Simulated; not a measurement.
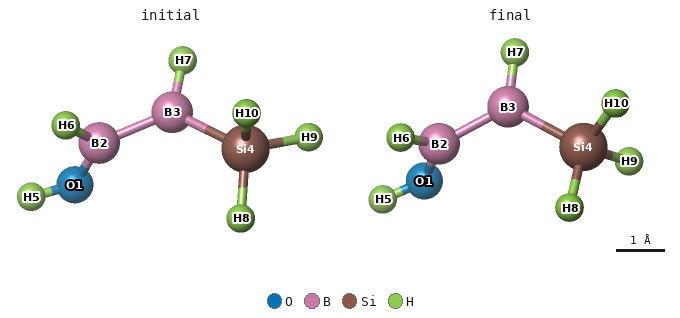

The structure of B2SiH6O before (left) and after (right) a relaxation, at one scale.

A ball-and-stick model, seen at a tilt.

The start comes from PBE-D4/def2-SVP.

Theory: RKS PBE0-D4/def2-TZVP.

The input:
```yaml
crystal:
  periodic: [false, false, false]
  atoms:
    - {symbol: O, position_ang: [-1.609483, 1.060679, -1.562729]}
    - {symbol: B, position_ang: [-0.715208, 1.168137, -0.537934]}
    - {symbol: B, position_ang: [0.671869, 0.261494, -0.333230]}
    - {symbol: Si, position_ang: [0.767970, -1.408114, 0.802464]}
    - {symbol: H, position_ang: [-2.352343, 1.684727, -1.473738]}
    - {symbol: H, position_ang: [-0.918762, 1.993388, 0.362116]}
    - {symbol: H, position_ang: [1.755188, 0.678107, -0.714193]}
    - {symbol: H, position_ang: [-0.536126, -2.140018, 0.990779]}
    - {symbol: H, position_ang: [1.791284, -2.393923, 0.296349]}
    - {symbol: H, position_ang: [1.228712, -0.955877, 2.172915]}
basis:
  gaussian: {orbitals: def2-TZVP}
hamiltonian: {xc: pbe0, dispersion: d4}
relax: {f_tol: 0.005, max_steps: 150}
```

Command:
```bash
dft run in.yaml --threads 2 --pin off --events-out ev --progress --plain --max-ram 4352MiB
```

> Describe what moved and what it gained.

After 28 accepted moves (32 points after the start) the energy has fallen by 0.84 kcal/mol. Largest force component: 0.51 eV/Å at the start, 0.0041 eV/Å at the end. The line search rejected the trial steps at points 7, 9, 22, 23 of the run, counted from 0. The largest move after the best rigid fit is that of H9, 0.75 Å. Largest moves by element: H 0.75 Å, B 0.26 Å, O 0.26 Å, Si 0.09 Å. Among the contacts that change: Si4–H10 1.515 → 1.490 Å, B2–H6 1.238 → 1.215 Å, B3–H7 1.222 → 1.200 Å, O1–H5 0.974 → 0.960 Å. Among the angles between lasting bonds that change: B3–Si4–H9 112.6° → 105.2°, B3–Si4–H10 106.0° → 112.9°, B3–B2–H6 114.2° → 116.4°. Among other motions, groups turn about B3–Si4 by about 35°.

Cost: the PBE0-D4/def2-TZVP relaxation behind this (10 atoms in its input) took 1.9 min of wall time on 2 threads of Arm Neoverse V1. The host was shared, so the time is rough. The program was a development build.
